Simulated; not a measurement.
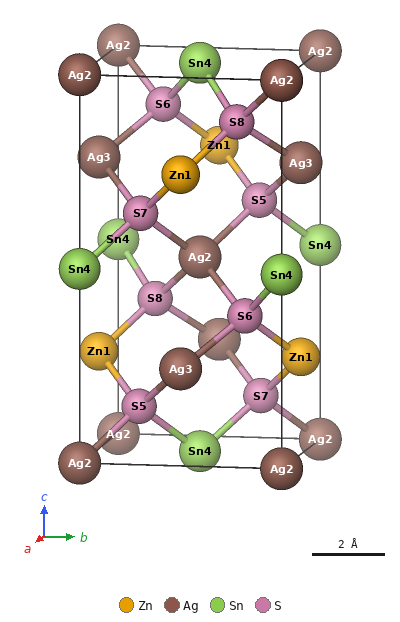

*The structure (ball-and-stick view of the cell 2 times as large as that of the calculation, set on its symmetry axes, seen slightly off an axis; atoms are numbered from 1 in the order of the input).*

Near neighbours in the crystal (not all of them lie inside the picture): Zn has 4 S at 2.32 Å; Ag has 4 S at 2.50 to 2.51 Å; Sn has 4 S at 2.43 Å; S has 2 Ag at 2.50 to 2.51 Å, 1 Sn at 2.43 Å and 1 Zn at 2.32 Å.

# Single-point calculation, with input and output: ZnAg$_{2}$SnS$_{4}$

The run: single-point calculation of ZnAg$_{2}$SnS$_{4}$ (8 atoms in the cell). Method and program: DFT HSE06, scalar-relativistic, plane waves, PAW, no spin polarisation (unnamed code).

The structure was built on a prototype by a generator; it need not be a known phase. Figures and captions count atoms from 1; the log counts them from 0 in places.

Input file
```yaml
crystal:
  lattice:
    - [-2.8577751047, 2.8577751047, 5.4556688462]
    - [2.8577751047, -2.8577751047, 5.4556688462]
    - [2.8577751047, 2.8577751047, -5.4556688462]
  atoms:
    - { symbol: Zn, position: [0.25, 0.75, 0.5] }
    - { symbol: Ag, position: [0.0, 0.0, 0.0] }
    - { symbol: Ag, position: [0.75, 0.25, 0.5] }
    - { symbol: Sn, position: [0.5, 0.5, 0.0] }
    - { symbol: S, position: [0.3721435249, 0.8605434644, 0.9739801644] }
    - { symbol: S, position: [0.1394565356, 0.1134367, 0.5116000605] }
    - { symbol: S, position: [0.8865633, 0.3981633605, 0.0260198356] }
    - { symbol: S, position: [0.6018366395, 0.6278564751, 0.4883999395] }
basis:
  ecutwfc: 420
kpoints:
  mp_grid: { grid: [4, 4, 4] }
  band_path:
    path:
      - [0.0, 0.0, 0.0]
      - [0.0, 0.0, 0.5]
      - [0.25, 0.25, 0.25]
      - [0.0, 0.5, 0.0]
      - [0.5, 0.5, -0.5]
      - [0.3185962072, 0.6814037928, -0.3185962072]
      - [-0.3185962072, 0.3185962072, 0.3185962072]
      - [-0.1371924144, 0.1371924144, 0.5]
      - [0.5, 0.5, -0.1371924144]
    npoints: 1
hamiltonian:
  xc: hse06
scf:
  occupations: { method: fixed }
  n_extra_bands: 7
output:
  eigenvalues: true
  write_density: true
  write_potential: true
  elf: true
  volumetric_format: npy
```

Run on 8 threads of Intel Xeon @ 2.70GHz, 189 GiB of memory available, shared host.

Launched with:
```bash
dft run input.yaml --threads 8 --pin off --max-ram 22528MiB --backend cpu --events-out ev --progress --plain --runs-dir out
```

The program's output
```
scf.n_extra_bands = 7 over 44 filled bands (N_el = 88.0): the run solves 51 bands
Engine: dft, x86_64-unknown-linux-gnu
Pseudopotentials: kind: paw
Pseudopotential: Zn, paw, valence charge 12, recommended cutoff 420 eV (normal), Zn.paw
Pseudopotential: Ag, paw, valence charge 19, recommended cutoff 420 eV (normal), Ag.paw
Pseudopotential: Sn, paw, valence charge 14, recommended cutoff 420 eV (normal), Sn.paw
Pseudopotential: S, paw, valence charge 6, recommended cutoff 420 eV (normal), S.paw
Functional definition: HSE06
  parameter a = 0.25
  parameter omega = 0.11/bohr
  exchange = pbe_x - a*pbe_x_sr(omega) + a*exact_x_sr(omega)
  correlation = pbe_c
davidson cushion auto → on  (no smearing: the cushion is to keep the highest requested band from converging to the state above it; pin scf.eigensolver.cushion to override)
Crystal: 8 atoms, lattice volume = 178.223 Å³
Basis set: ecut = 420 eV, 3491 PW (Γ)
Bands: 51, of which v1, the nominal top of the filled ones, is band 44 counted from 1 (43 counted from 0)
Symmetry: 4 space group operations
Space group: I-4 (ITA 82), of the structure as read, at distance tolerance 5.6e-5 Å
k-points: 14 of 64 (time reversal used)
Non-local potential: Zn, projectors of the file, l = 0: 2, l = 1: 2, l = 2: 3, l = 3: 1
Non-local potential: Ag, projectors of the file, l = 0: 3, l = 1: 2, l = 2: 2, l = 3: 1
Non-local potential: Sn, projectors of the file, l = 0: 2, l = 1: 2, l = 2: 2, l = 3: 2
Non-local potential: S, projectors of the file, l = 0: 2, l = 1: 2, l = 2: 2
PAW form: soft (Blöchl's): semilocal exchange-correlation on the pseudo side does not see the compensation charge
PAW frozen core: Zn, regenerated for the run's functional, and the local potential with it (the file was generated under x = pbe(κ = 0.804, μ = 0.2195149727645171), c = pbe(β = 0.06672455060314922))
PAW frozen core: Ag, regenerated for the run's functional, and the local potential with it (the file was generated under x = pbe(κ = 0.804, μ = 0.2195149727645171), c = pbe(β = 0.06672455060314922))
PAW frozen core: Sn, regenerated for the run's functional, and the local potential with it (the file was generated under x = pbe(κ = 0.804, μ = 0.2195149727645171), c = pbe(β = 0.06672455060314922))
PAW frozen core: S, regenerated for the run's functional, and the local potential with it (the file was generated under x = pbe(κ = 0.804, μ = 0.2195149727645171), c = pbe(β = 0.06672455060314922))
PAW one-centre angular grid: Zn, 590 points (default); XC on 64 Gauss nodes
PAW one-centre angular grid: Ag, 590 points (default); XC on 96 Gauss nodes
PAW one-centre angular grid: Sn, 590 points (default); XC on 64 Gauss nodes
PAW one-centre angular grid: S, 110 points (default); XC on 64 Gauss nodes
Initial density: superposition of atomic densities (neutral atoms: chi_scale 0, normalization atom), corrected by the library's trained network
Initial wavefunctions: pseudopotential atomic-orbital guess
Functional: x = pbe(κ = 0.804, μ = 0.2195149727645171), c = pbe(β = 0.06672455060314922), warm-up for x = pbe(κ = 0.804, μ = 0.2195149727645171) + 0.25 (exact − pbe) at short range (hse, ω = 0.20786987370883472 Å⁻¹), c = pbe(β = 0.06672455060314922); HSE06 as pw.x's `hse` composes it (authors' and Libxc's form: `xc: wpbeh`)
SCF iter   1: F=—  HF=-28135.665207 eV  |F-HF|=—  |Δ(HF+E_count)|=         —  Δρ=1.29e-3  dr2=1.96e-3  ethr=1.77e-3  ⟨swp⟩=8.5  Hψ=3298  notcnv=0
preconditioner: auto → none  [insulator: Δε(μ)=0.469 eV  Ē_g=11.209 eV  n_scr=36 (ndim 8)  ℏωp=23.6 eV  f_vac=0.053]
SCF iter   2: F=—  HF=-28135.667667 eV  |F-HF|=—  |Δ(HF+E_count)|=   2.46e-3  Δρ=8.80e-4  dr2=1.28e-3  ethr=2.23e-6  ⟨swp⟩=5.6  Hψ=2911  notcnv=0
iter 3 solved again at ethr=8.26e-8 eV; its pass at ethr=1.46e-6 eV (dr2=7.26e-5 eV) is discarded
SCF iter   3: F=—  HF=-28135.667352 eV  |F-HF|=—  |Δ(HF+E_count)|=   3.15e-4  Δρ=3.00e-4  dr2=7.24e-5  ethr=8.26e-8  ⟨swp⟩=2.6  Hψ=3585  notcnv=0
SCF iter   4: F=-28135.667539 eV  HF=-28135.667533 eV  |F-HF|=5.80e-6  |Δ(HF+E_count)|=   1.81e-4  Δρ=7.78e-5  dr2=1.10e-5  ethr=8.22e-8  ⟨swp⟩=3.1  Hψ=2037  notcnv=0
SCF 1 stopped early in 4 iterations: F = -28135.667539 eV  dr2 = 1.10e-5
  greatest PAW one-centre occupation: 1.000 electrons in one spin orbital (limit 2), on the Ag atom at site 2 (counted from 0), in its partial waves of l = 0
Initial density: handed on by an earlier stage of this run
Initial wavefunctions: those handed on with the density
Functional: x = pbe(κ = 0.804, μ = 0.2195149727645171) + 0.25 (exact − pbe) at short range (hse, ω = 0.20786987370883472 Å⁻¹), c = pbe(β = 0.06672455060314922); HSE06 as pw.x's `hse` composes it (authors' and Libxc's form: `xc: wpbeh`)
Exchange kernel: α = 0.2500, screened, ω = 0.2079 Å⁻¹, Wigner–Seitz truncation, v(0) = 1046.7001 eV·Å³, q-mesh 4×4×4, nearest image of the exchange supercell L = 22.86 Å, pair-density grid 24×24×24, without the augmentation charges, whose exchange is taken in its separable form by FFT convolution over the k-point mesh (sized by the pseudopotential files, 40×40×32 at the most), smooth part of the exact exchange by density-matrix convolution
Frozen-core exchange: fock
SCF iter   1: F=—  HF=-28148.964126 eV  |F-HF|=—  |Δ(HF+E_count)|=         —  Δρ=1.35e-2  dr2=2.79e-1  ethr=1.25e-7  ⟨swp⟩=9.1  Hψ=4713  notcnv=0
preconditioner: auto → none  [insulator: Δε(μ)=1.551 eV  Ē_g=13.305 eV  n_scr=36 (ndim 8)  ℏωp=23.6 eV  f_vac=0.052]
SCF iter   2: F=—  HF=-28148.900570 eV  |F-HF|=—  |Δ(HF+E_count)|=   6.36e-2  Δρ=5.21e-3  dr2=7.33e-2  ethr=1.25e-7  ⟨swp⟩=7.4  Hψ=4019  notcnv=0
SCF iter   3: F=—  HF=-28148.880727 eV  |F-HF|=—  |Δ(HF+E_count)|=   1.98e-2  Δρ=2.10e-3  dr2=8.02e-3  ethr=1.25e-7  ⟨swp⟩=5.9  Hψ=3465  notcnv=0
SCF iter   4: F=—  HF=-28148.916340 eV  |F-HF|=—  |Δ(HF+E_count)|=   3.56e-2  Δρ=1.84e-3  dr2=3.91e-3  ethr=1.25e-7  ⟨swp⟩=5.9  Hψ=3164  notcnv=0
SCF iter   5: F=—  HF=-28148.915099 eV  |F-HF|=—  |Δ(HF+E_count)|=   1.24e-3  Δρ=1.48e-4  dr2=1.38e-4  ethr=1.25e-7  ⟨swp⟩=4.3  Hψ=2778  notcnv=0
SCF iter   6: F=—  HF=-28148.915775 eV  |F-HF|=—  |Δ(HF+E_count)|=   6.76e-4  Δρ=1.92e-4  dr2=5.22e-5  ethr=6.22e-8  ⟨swp⟩=4.9  Hψ=2583  notcnv=0
SCF iter   7: F=-28148.915758 eV  HF=-28148.915759 eV  |F-HF|=1.41e-6  |Δ(HF+E_count)|=   1.54e-5  Δρ=3.90e-5  dr2=5.00e-6  ethr=5.59e-8  ⟨swp⟩=3.0  Hψ=1749  notcnv=0
SCF 2 stopped early in 7 iterations: F = -28148.915758 eV  dr2 = 5.00e-6
  greatest PAW one-centre occupation: 1.001 electrons in one spin orbital (limit 2), on the Ag atom at site 2 (counted from 0), in its partial waves of l = 0
hybrid outer 1: dexx = +4.062e-2 eV, tail = 1.17e-4 eV
Exchange kernel: α = 0.2500, screened, ω = 0.2079 Å⁻¹, Wigner–Seitz truncation, v(0) = 1046.7001 eV·Å³, q-mesh 4×4×4, nearest image of the exchange supercell L = 22.86 Å, pair-density grid 24×24×24, without the augmentation charges, whose exchange is taken in its separable form by FFT convolution over the k-point mesh (sized by the pseudopotential files, 40×40×32 at the most), smooth part of the exact exchange by density-matrix convolution
Frozen-core exchange: fock
SCF iter   1: F=—  HF=-28148.915072 eV  |F-HF|=—  |Δ(HF+E_count)|=         —  Δρ=5.60e-5  dr2=3.38e-6  ethr=6.64e-7  ⟨swp⟩=3.9  Hψ=1767  notcnv=0
preconditioner: auto → none  [insulator: Δε(μ)=1.522 eV  Ē_g=13.170 eV  n_scr=36 (ndim 8)  ℏωp=23.6 eV  f_vac=0.061]
SCF iter   2: F=—  HF=-28148.915074 eV  |F-HF|=—  |Δ(HF+E_count)|=   1.86e-6  Δρ=2.96e-5  dr2=9.02e-7  ethr=3.50e-9  ⟨swp⟩=5.4  Hψ=2352  notcnv=0
SCF iter   3: F=—  HF=-28148.915074 eV  |F-HF|=—  |Δ(HF+E_count)|=   1.64e-7  Δρ=1.31e-5  dr2=1.31e-7  ethr=9.16e-10  ⟨swp⟩=3.0  Hψ=1608  notcnv=0
SCF iter   4: F=-28148.915074 eV  HF=-28148.915074 eV  |F-HF|=2.76e-8  |Δ(HF+E_count)|=   8.59e-9  Δρ=3.67e-6  dr2=3.63e-8  ethr=1.40e-10  ⟨swp⟩=3.0  Hψ=2058  notcnv=0
SCF 3 converged in 4 iterations: F = -28148.915074 eV  dr2 = 3.63e-8
```

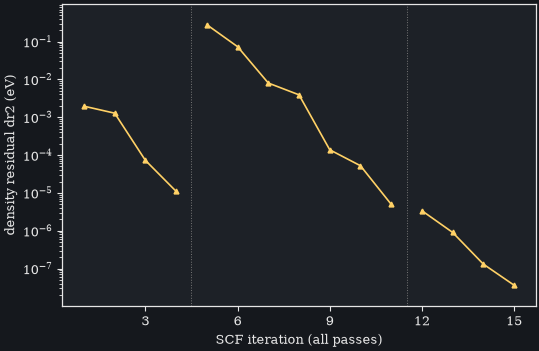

*Convergence of the self-consistent field: density residual dr2 against the SCF iteration. The run starts with a semilocal functional; after that each stretch between dotted lines is one SCF of the hybrid functional between two exact rebuilds of the exchange operator by the outer loop. Early passes are stopped at a loose threshold.*

The passes take 4, 7 and 4 iterations.

```
hybrid outer 2: dexx = +2.205e-6 eV, tail = 1.33e-7 eV, Δε = 1.42e-3 eV (about 5.91e-5 eV left of the loop's levels)
NSCF: frozen V_eff on 9 k-points
hybrid SCF converged: 2 outer / 11 inner (+4 warm-up), last move |dexx| = 2.20e-6 eV, tail = 1.33e-7 eV
Stability not checked: this state was not tested for a lower state beside it, because the functional holds exact exchange (a hybrid, or Hartree-Fock), whose exchange loop this test does not read (fock_operator; see scf.lower_state_search)
Free energy (F): -28148.915074 eV
Frozen-core exchange: fock
Harris-Foulkes:  -28148.915074 eV  (|F-HF|=2.76e-8)
Internal energy: -28148.915074 eV  (E = F + TS)
E sigma→0 (E₀):  -28148.915074 eV
Fermi energy:    6.963769 eV
--- Per-component energies (eV) ---
  E_band       = -1045.209961
  E_kinetic    = 1804.079376
  E_local      = -10192.396424  (includes V_loc(G=0)·N_el)
  E_nonlocal   = 866.273647
  E_hartree    = 4627.561010
  E_xc         = -1013.949736
  E_vxc        = -768.649738  (∫ρ·V_xc dr)
  E_exx        = -284.063936  (= α·E_x^exact, valence–valence)
  E_paw        = -16174.551747  (= ΣΔE_a)
  E_vpaw       = -1441.511684  (= ΣTr[D̂ρ^β])
  E_aug_tail   = 0.000278  (compensation charges beyond the density's cutoff)
  E_ewald      = -7781.235996
  E_core_change = -0.631546  (= ΣΔE_core)
  E_smearing   = -0.000000  (= −TS)
  E_closure    = -0.000000  (closes the sum)
  Σ components = -28148.915074   (vs F -28148.915074, Δ=0.00e0)
--- Band table (eV; the first three rows and the last of 14) ---
  k-point 0: bands = ["-88.0525", "-88.0454", "-50.2729", "-50.2542", "-50.2542", "-50.2497", "-50.2329", "-50.2329", "-16.8464", "-16.8420", "-16.8420", "-16.7481", "-16.7369", "-8.0849", "-6.6883", "-6.6883", "-6.6629", "-1.3563", "-1.3429", "-1.3168", "-1.3168", "-1.2849", "-0.9478", "1.7026", "1.7345", "1.8449", "2.2071", "2.2071", "2.4344", "2.4344", "2.5030", "2.6485", "3.1444", "3.1444", "3.1545", "3.2875", "3.7361", "4.2238", "4.8088", "4.8088", "4.8501", "6.7764", "6.7764", "6.9638", "8.4861", "10.4611", "11.5313", "12.3079", "12.3079", "13.0605", "13.5882"]
  k-point 1: bands = ["-88.0525", "-88.0454", "-50.2729", "-50.2542", "-50.2542", "-50.2497", "-50.2329", "-50.2329", "-16.8466", "-16.8422", "-16.8420", "-16.7478", "-16.7367", "-7.8396", "-6.8730", "-6.7923", "-6.6949", "-1.4991", "-1.3478", "-1.3244", "-1.2687", "-1.2551", "-0.7361", "1.2018", "1.5910", "1.8874", "2.0198", "2.0739", "2.2251", "2.5515", "2.6641", "2.8726", "3.0614", "3.1593", "3.2699", "3.7755", "4.1017", "4.2872", "4.7587", "5.1785", "5.3382", "5.6036", "6.3167", "6.5992", "9.5707", "11.3792", "11.6263", "11.9792", "12.5328", "13.3320", "13.4967"]
  k-point 2: bands = ["-88.0525", "-88.0454", "-50.2729", "-50.2542", "-50.2542", "-50.2498", "-50.2329", "-50.2329", "-16.8469", "-16.8424", "-16.8420", "-16.7475", "-16.7366", "-7.5099", "-7.0486", "-6.8496", "-6.8394", "-1.5921", "-1.3611", "-1.3224", "-1.2548", "-1.2426", "-0.5849", "0.9253", "1.5507", "1.7037", "2.0717", "2.1333", "2.4697", "2.4771", "2.6237", "2.7869", "2.8209", "2.8393", "3.4580", "3.4590", "4.2272", "4.2618", "5.2754", "5.5417", "5.9818", "6.0974", "6.2981", "6.4661", "9.2104", "10.8380", "11.6020", "12.5207", "12.6945", "13.3877", "13.5275"]
  k-point 13: bands = ["-88.0525", "-88.0454", "-50.2729", "-50.2542", "-50.2542", "-50.2498", "-50.2329", "-50.2329", "-16.8465", "-16.8418", "-16.8418", "-16.7481", "-16.7368", "-7.6434", "-7.2430", "-6.6982", "-6.6982", "-1.7491", "-1.3405", "-1.3405", "-1.3068", "-1.2490", "-0.3583", "1.0462", "1.9110", "1.9210", "2.2034", "2.2034", "2.3258", "2.3258", "2.8285", "3.1054", "3.1490", "3.3710", "3.5071", "3.5071", "3.6865", "4.0301", "5.4646", "5.4826", "5.5317", "5.5317", "5.8979", "5.8979", "9.9659", "10.6493", "10.6493", "10.9682", "11.7760", "12.2205", "12.8450"]
```

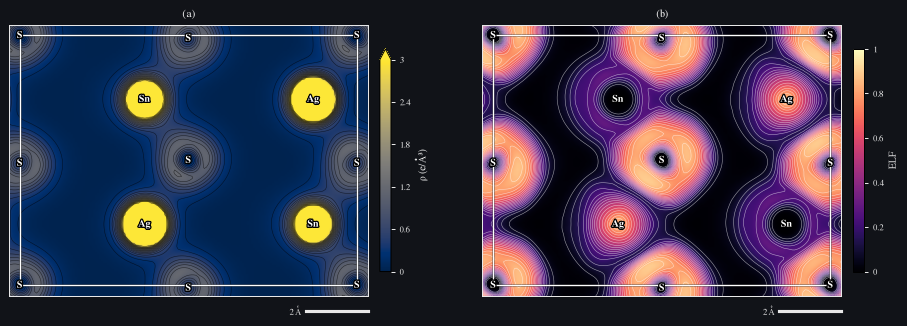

*(a) valence pseudo-density; (b) electron localisation function on the (110) plane of the conventional cell.*

The plane passes through Ag, Sn and S nuclei. Sn–S (2.43 Å): ρ is about 0.57 e/Å³ halfway; the ELF is about 0.60 at the midpoint. Ag–S (2.51 Å): ρ at the midpoint is about 0.43 e/Å³; the ELF peaks at about 0.90 in the valence shell of S, 0.8 Å from its nucleus, and drops to about 0.15 between the two atoms. Away from the nuclei the density in this plane falls to 0.01 e/Å³ at its lowest. The strong features right at Ag lie inside the PAW spheres (semicore, d or f shells) and say nothing about bonding. In a PAW calculation such maps are meaningful between the atoms, not at the nuclei.

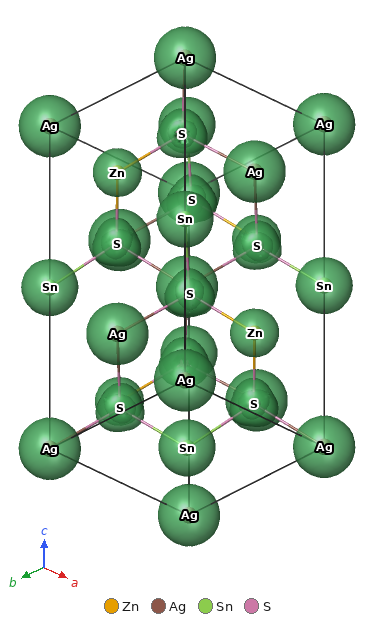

*Isosurface of the valence pseudo-density at 1 e/Å³ (green), seen at an oblique angle. Sticks mark near contacts. The outline is the cell set on symmetry axes.*

At this value the density breaks into separate islands; it holds about 60 % of the electrons treated as valence (semicore included). It is pinched off along the Zn–S (2.32 Å), Sn–S (2.43 Å) and Ag–S (2.50 Å) contacts. On the grid the lowest density along these lines, outside the cores, is 0.48 e/Å³ (Zn–S, 2.32 Å), 0.56 e/Å³ (Sn–S, 2.43 Å) and 0.43 e/Å³ (Ag–S, 2.50 Å).

Summary

```csv
quantity,value
outcome,converged
space group (tolerance 0.01 Å),I-4 (82)
electrons treated,88
free energy,−28148.9151 eV
Fermi energy,6.964 eV
gap on the k-point mesh,1.52 eV
gap on the band path,1.52 eV
wall time,2.6 min (CPU time 16 min)
peak memory,4.7 GiB
```
